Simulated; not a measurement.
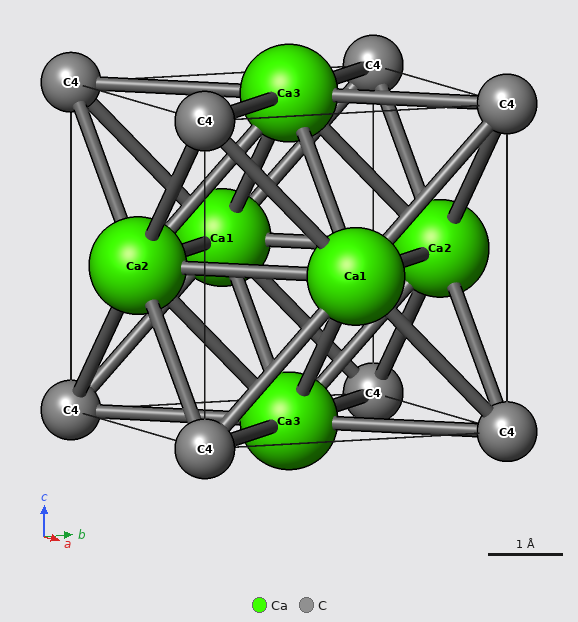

Fig. 1: The structure as given in the input (ball-and-stick view of the cell of the calculation, seen slightly off an axis; atoms are numbered from 1 in the order of the input).

Single-point calculation of Ca3C

Ca3C (Pm-3m, 4 atoms in the cell), computed with DFT, PBE, plane waves, PAW, no spin polarisation.

The structure was made by swapping elements on the sites of another compound; it need not be a known phase. Figures and captions count atoms from 1; the log counts them from 0 in places.

**The input**
```yaml
crystal:
  lattice:
    - [4.5220069247, 0.0, 0.0]
    - [0.0, 4.5220069247, 0.0]
    - [0.0, 0.0, 4.5220069247]
  atoms:
    - { symbol: Ca, position: [0.0, 0.5, 0.5] }
    - { symbol: Ca, position: [0.5, 0.0, 0.5] }
    - { symbol: Ca, position: [0.5, 0.5, 0.0] }
    - { symbol: C, position: [0.0, 0.0, 0.0] }
kpoints:
  mp_grid: { grid: [10, 10, 10] }
hamiltonian:
  xc: pbe
  pseudopotentials: { kind: paw, source: dft }
scf:
  occupations: { method: gaussian, width: 0.1 }
output:
  forces: true
  eigenvalues: true
  stress: true
```

Command:
```bash
dft run input.yaml --threads 1 --pin off --max-ram 2560MiB --backend cpu --events-out ev --progress --plain --runs-dir out
```

**Output**
```
Engine: dft, x86_64-unknown-linux-gnu
Pseudopotentials: kind: paw
Pseudopotential: Ca, paw, valence charge 10, recommended cutoff 520 eV (normal), Ca.paw
Pseudopotential: C, paw, valence charge 4, recommended cutoff 820 eV (normal), C.paw
Functional definition: PBE
  parameter kappa = 0.804
  parameter beta = 0.06672455060314922
  exchange = pbe_x(kappa = kappa, mu = beta*pi^2/3)
  correlation = pbe_c(beta = beta)
Crystal: 4 atoms, lattice volume = 92.468 Å³
Basis set: ecut = 820 eV, 4945 PW (Γ), exchange–correlation on 90×90×90 points (8 copies of the dense FFT grid, shifted against one another)
Bands: 21, of which v1, the nominal top of the filled ones, is band 17 counted from 1 (16 counted from 0)
Symmetry: 48 space group operations
Space group: Pm-3m (ITA 221), of the structure as read, at distance tolerance 4.5e-5 Å
k-points: 56 of 1000
Non-local potential: Ca, projectors of the file, l = 0: 2, l = 1: 2, l = 2: 2, l = 3: 1
Non-local potential: C, projectors of the file, l = 0: 2, l = 1: 2
PAW form: soft (Blöchl's): semilocal exchange-correlation on the pseudo side does not see the compensation charge
PAW one-centre angular grid: Ca, 194 points (default); XC on 64 Gauss nodes
PAW one-centre angular grid: C, 110 points (default); XC on 64 Gauss nodes
Initial density: superposition of atomic densities (chi_scale 0.1, normalization cell, long waves kept (reshape's long-wave potential 0.01 eV rms))
Initial wavefunctions: pseudopotential atomic-orbital guess
Functional: x = pbe(κ = 0.804, μ = 0.2195149727645171), c = pbe(β = 0.06672455060314922)
SCF iter   1: F=—  HF=-5698.574695 eV  |F-HF|=—  |Δ(HF+E_count)|=         —  Δρ=4.77e-2  dr2=4.16e0  ethr=3.10e-3  ⟨swp⟩=8.0  Hψ=7022  notcnv=0
preconditioner: auto → Kerker (q_TF=auto, 2.309 Å⁻¹)  [metal: Δε(μ)=0.008 eV  Ē_g=3.540 eV  σ=0.100 eV  W_gap=0.05  n_scr=18 (ndim 8)  ℏωp=12.2 eV  f_vac=0.000  D(μ)=1.08/eV (n_scr^D=6)]
SCF iter   2: F=—  HF=-5698.045759 eV  |F-HF|=—  |Δ(HF+E_count)|=   5.29e-1  Δρ=1.77e-2  dr2=5.00e-1  ethr=3.10e-3  ⟨swp⟩=3.0  Hψ=2239  notcnv=0
SCF iter   3: F=—  HF=-5697.986258 eV  |F-HF|=—  |Δ(HF+E_count)|=   5.95e-2  Δρ=1.15e-2  dr2=2.29e-1  ethr=1.47e-3  ⟨swp⟩=2.0  Hψ=1752  notcnv=0
SCF iter   4: F=—  HF=-5697.948503 eV  |F-HF|=—  |Δ(HF+E_count)|=   3.78e-2  Δρ=3.83e-3  dr2=2.92e-2  ethr=6.73e-4  ⟨swp⟩=2.0  Hψ=1493  notcnv=0
SCF iter   5: F=—  HF=-5697.941733 eV  |F-HF|=—  |Δ(HF+E_count)|=   6.77e-3  Δρ=8.07e-4  dr2=1.63e-3  ethr=8.59e-5  ⟨swp⟩=2.1  Hψ=1641  notcnv=0
SCF iter   6: F=—  HF=-5697.941385 eV  |F-HF|=—  |Δ(HF+E_count)|=   3.48e-4  Δρ=1.98e-4  dr2=6.15e-5  ethr=4.80e-6  ⟨swp⟩=2.7  Hψ=1897  notcnv=0
SCF iter   7: F=—  HF=-5697.941298 eV  |F-HF|=—  |Δ(HF+E_count)|=   8.73e-5  Δρ=6.44e-5  dr2=5.68e-6  ethr=1.81e-7  ⟨swp⟩=3.0  Hψ=2167  notcnv=0
SCF iter   8: F=-5697.941297 eV  HF=-5697.941297 eV  |F-HF|=1.18e-8  |Δ(HF+E_count)|=   7.46e-7  Δρ=8.82e-6  dr2=8.15e-8  ethr=2.94e-10  ⟨swp⟩=6.7  Hψ=6476  notcnv=0
SCF 1 converged in 8 iterations: F = -5697.941297 eV  dr2 = 8.15e-8
  greatest PAW one-centre occupation: 0.899 electrons in one spin orbital (limit 2), on the Ca atom at site 0 (counted from 0), in its partial waves of l = 0
SCF converged after 8 iterations
Free energy (F): -5697.941297 eV
Harris-Foulkes:  -5697.941297 eV  (|F-HF|=1.18e-8)
Internal energy: -5697.937366 eV  (E = F + TS)
E sigma→0 (E₀):  -5697.939332 eV
Entropy (-TS):   -0.003931 eV (-0.983 meV/atom)
Fermi energy:    7.841731 eV
--- Per-component energies (eV) ---
  E_band       = -407.052857
  E_kinetic    = 1075.167605
  E_local      = -2961.879933  (includes V_loc(G=0)·N_el)
  E_nonlocal   = 803.602388
  E_hartree    = 710.244408
  E_xc         = -514.015398
  E_vxc        = -612.967876  (∫ρ·V_xc dr)
  E_paw        = -2604.455708  (= ΣΔE_a)
  E_vpaw       = -131.454264  (= ΣTr[D̂ρ^β])
  E_aug_tail   = 0.000003  (compensation charges beyond the density's cutoff)
  E_ewald      = -2206.600730
  E_smearing   = -0.003931  (= −TS)
  E_closure    = -0.000000  (closes the sum)
  Σ components = -5697.941297   (vs F -5697.941297, Δ=0.00e0)
--- Forces (eV/Å), atoms counted from 1 ---
  atom   1  Ca     0.00000000     0.00000000     0.00000000
  atom   2  Ca     0.00000000    -0.00000000    -0.00000000
  atom   3  Ca    -0.00000000    -0.00000000     0.00000000
  atom   4  C     -0.00000000    -0.00000000     0.00000000
  max |Σ_I F_I| component: 1.11e-29 eV/Å
--- Stress (GPa, compression-positive) ---
        0.017199      -0.000000       0.000000
        0.000000       0.017199       0.000000
        0.000000       0.000000       0.017199
  P = ⅓ Tr σ = 0.0172 GPa (0.172 kbar)
--- Band table (eV; the first three rows and the last of 56) ---
  k-point 0: bands = ["-33.4720", "-33.3050", "-33.3050", "-14.7564", "-14.7564", "-14.7564", "-14.3356", "-14.3356", "-14.3356", "-14.1467", "-14.1467", "-14.1467", "-0.5307", "5.1892", "7.8022", "7.8022", "7.8022", "8.3108", "8.3108", "8.7290", "8.7290"]
  k-point 1: bands = ["-33.4683", "-33.3087", "-33.3050", "-14.7479", "-14.7479", "-14.7439", "-14.3387", "-14.3387", "-14.3372", "-14.1643", "-14.1527", "-14.1527", "-0.4980", "5.2218", "7.3486", "7.7106", "7.7106", "8.3980", "8.6418", "8.7619", "8.8576"]
  k-point 2: bands = ["-33.4580", "-33.3190", "-33.3048", "-14.7240", "-14.7240", "-14.7069", "-14.3485", "-14.3485", "-14.3412", "-14.2145", "-14.1684", "-14.1684", "-0.4095", "5.2575", "6.8804", "7.5306", "7.5306", "8.6482", "8.8540", "8.9291", "9.1531"]
  k-point 55: bands = ["-33.3591", "-33.3591", "-33.3591", "-15.0230", "-14.6765", "-14.6765", "-14.6765", "-14.1860", "-14.1860", "-14.1358", "-14.1358", "-14.1358", "-0.0617", "6.9173", "6.9173", "6.9173", "7.6085", "7.6085", "7.6085", "9.1819", "10.3165"]
```

**Key numbers**

- outcome: converged
- space group (tolerance 0.01 Å): Pm-3m (221)
- electrons treated: 34
- free energy: −5697.9413 eV
- Fermi energy: 7.842 eV
- gap on the k-point mesh: none (metallic)
- pressure: 0.02 GPa
- largest force (length of the vector): under 0.001 eV/Å
- hardware: 1 thread of Intel Xeon (Sapphire Rapids), 192 GiB of memory available, shared host
- wall time: 14 s
- peak memory: 0.57 GiB

Settings chosen away from the usual ones: hamiltonian.pseudopotentials set to {"kind": "paw", "source": "dft"}; basis.ecutwfc removed.
